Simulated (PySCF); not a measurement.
**C4H16N2OSi2: density, localisation and related maps**

Input file:

```
{"job": {"kind": "nmr", "xc": "PBE0", "basis": "pcSseg-1"}, "charge": 0, "multiplicity": 1}
C      2.061295     1.592041    -0.700649
N      2.251903     0.171495    -0.528208
Si     2.088392    -0.617026     0.990050
N      2.235914    -2.287156     0.601937
O      0.674555    -0.118644     1.633927
Si    -0.918933     0.138117     1.695072
C     -1.666276     0.465095    -0.031282
C     -3.183718     0.618357     0.048130
C     -1.296126    -0.632225    -1.027937
H      1.700064     1.803659    -1.710349
H      2.981939     2.162931    -0.536601
H      1.316205     1.929706     0.015666
H      2.957727    -0.189134    -1.151756
H      3.033368    -0.326300     2.063492
H      1.730257    -2.647618    -0.191057
H      2.181418    -2.941426     1.363447
H     -1.515711    -1.065519     2.285426
H     -1.066845     1.314917     2.555289
H     -1.261846     1.407603    -0.419319
H     -3.642091    -0.297389     0.415976
H     -3.604411     0.837158    -0.933020
H     -3.454770     1.426073     0.724416
H     -1.696896    -1.592196    -0.706515
H     -0.215109    -0.717448    -1.110550
H     -1.701240    -0.410928    -2.015683
```

Launched as:

```sh
OMP_NUM_THREADS=1 python probes_run.py task.json out
```

Geometry: GFN2-xTB.

These are results of PBE0/pcSseg-1, SCF density, gas phase, non-relativistic (PySCF), not measurements.

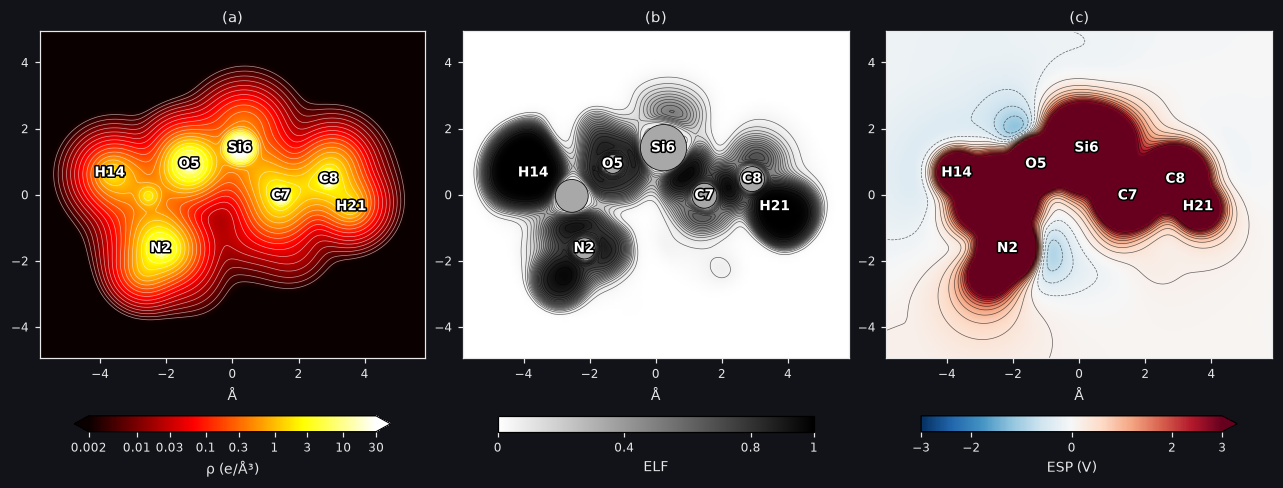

Figure 1. (a) electron density; (b) ELF; (c) molecular electrostatic potential on the plane of atoms C7, C8 and H21. Grey discs cover the atomic cores in the ELF map.

Interpret the plot.

Answer. Atoms in the plane: N, O, Si, C and H. C–C (1.53 Å): ρ at the midpoint is about 1.6 e/Å³; the ELF peaks at about 0.95 between the atoms, as expected for a shared electron pair. Si–O (1.62 Å): ρ at the midpoint is about 1.1 e/Å³; the ELF peaks at about 0.85 between the atoms; a polar covalent bond. C–Si (1.91 Å): ρ is about 0.94 e/Å³ halfway; the ELF peaks at about 0.95 between the atoms; localised, covalent bonding. C–H (1.09 Å): ρ at the midpoint is about 2 e/Å³; the ELF climbs to about 1 towards the hydrogen, as it does in any bond to H (a covalent bond by its length). The ELF also peaks beside O5, away from the bonds: lone-pair regions. In this plane, outside the dense part of the molecule, the potential is most negative (−1.2 V) near O5.

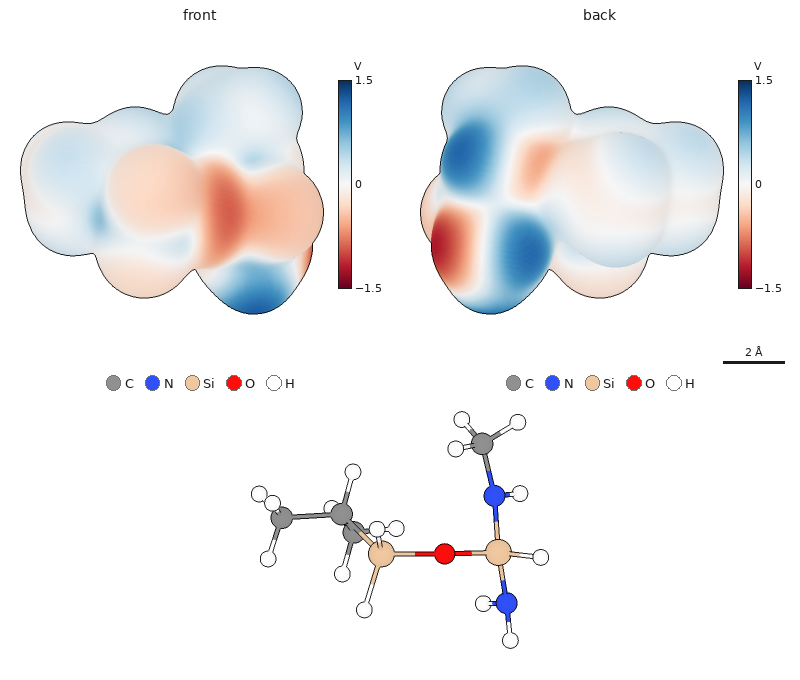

Figure 2. The molecular electrostatic potential painted on the density surface at 0.001 e/bohr³, seen from the front and from behind; red is negative and blue positive. The bare structure is drawn below in the same view.

Which sites attract a positive test charge, and which a negative one?

Answer. A positive charge is drawn to the negative regions and a negative charge to the positive ones. The most negative region (about −1.1 V) lies over N4, the most positive (about +1.2 V) over H13, H15 and H16. N4 is a likely acceptor of a hydrogen bond.

Run time: the PBE0/pcSseg-1 NMR shielding run behind this (25 atoms in its input) took 82 s of wall time on one thread of Arm Neoverse V1, with a peak memory of 1.1 GiB. The host was shared with other jobs, which can slow a run.
